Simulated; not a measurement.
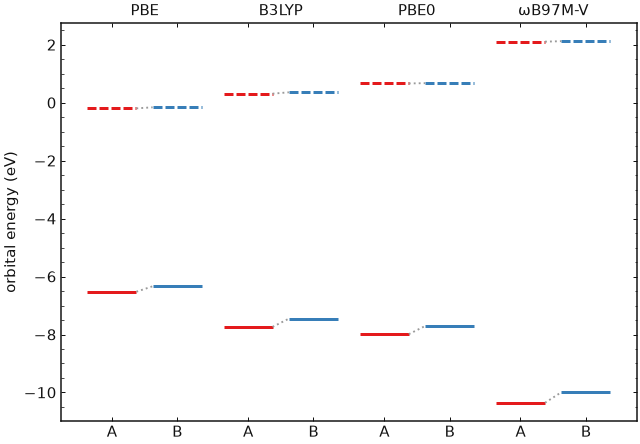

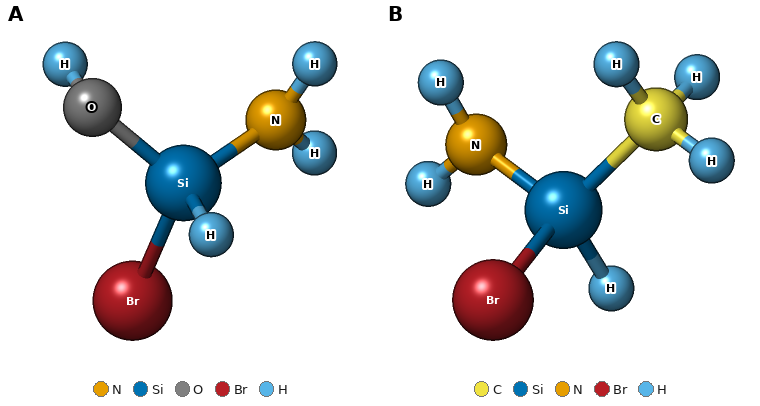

One change: A, SiNH₄OBr (SMILES N[Si@@H](O)Br), becomes B, CH₆BrNSi (SMILES C[Si@H](N)Br). OH on Si is replaced by CH₃. HOMO (solid) and LUMO (dashed) computed in def2-TZVPP at PBE0-D4/def2-TZVP geometries, both minima by their frequencies, gas phase. Empty levels above zero depend strongly on the basis.

**What does the change do to HOMO and LUMO?**

PBE: the HOMO rises by 0.19 eV, the LUMO rises by 0.04 eV, and the separation goes from 6.33 to 6.18 eV. B3LYP: the HOMO rises by 0.28 eV, the LUMO rises by 0.05 eV, and the separation goes from 8.05 to 7.81 eV. PBE0: the HOMO rises by 0.28 eV, the LUMO hardly moves, and the separation goes from 8.65 to 8.38 eV. ωB97M-V: the HOMO rises by 0.37 eV, the LUMO rises by 0.02 eV, and the separation goes from 12.46 to 12.12 eV.

**Do the functionals agree on the effect?**

They agree on the direction for both levels; the HOMO shift lies between 0.19 and 0.37 eV and the LUMO shift between 0.01 and 0.05 eV, while the separations themselves differ by up to 6.1 eV between functionals.
